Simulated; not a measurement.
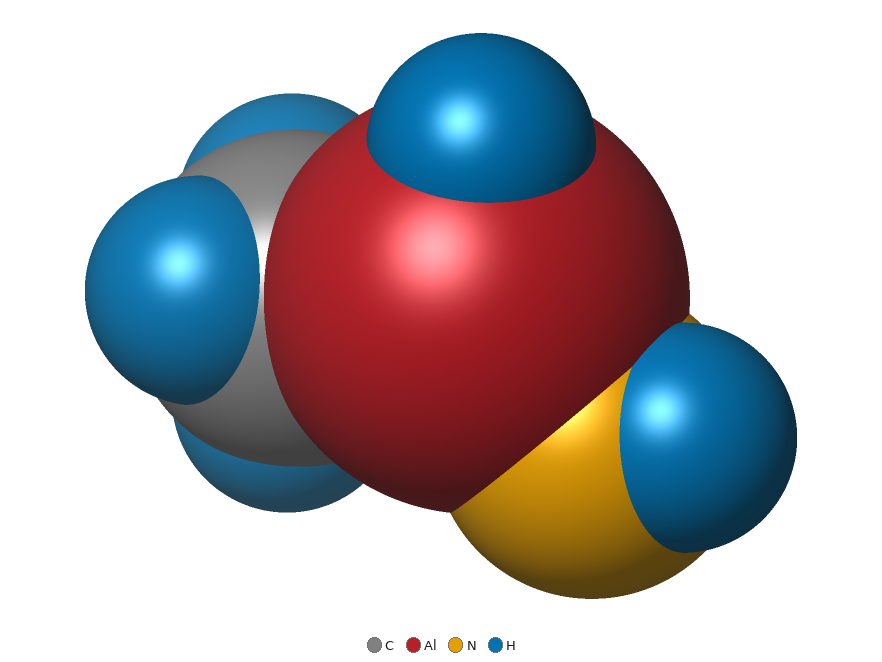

The species has charge −1 and is a spin singlet. The computed structure is the end point of a PBE0-D4/def2-TZVPD optimisation. No frequency run is at hand to confirm it as a minimum.

Give the structural formula.

SMILES: [CH3][AlH][NH-]

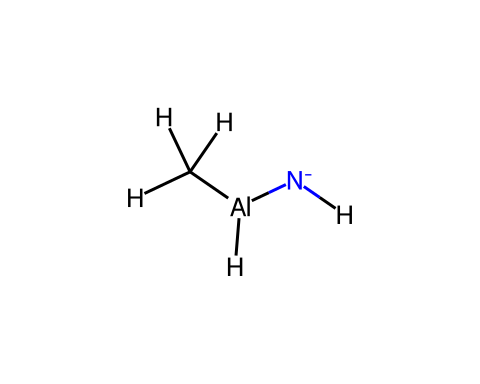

Timing: the PBE0-D4/def2-TZVPD relaxation behind this (8 atoms in its input) took 68 s of wall time on 2 threads of Intel Xeon Platinum 8259CL. The host was shared, and the program was a development build.
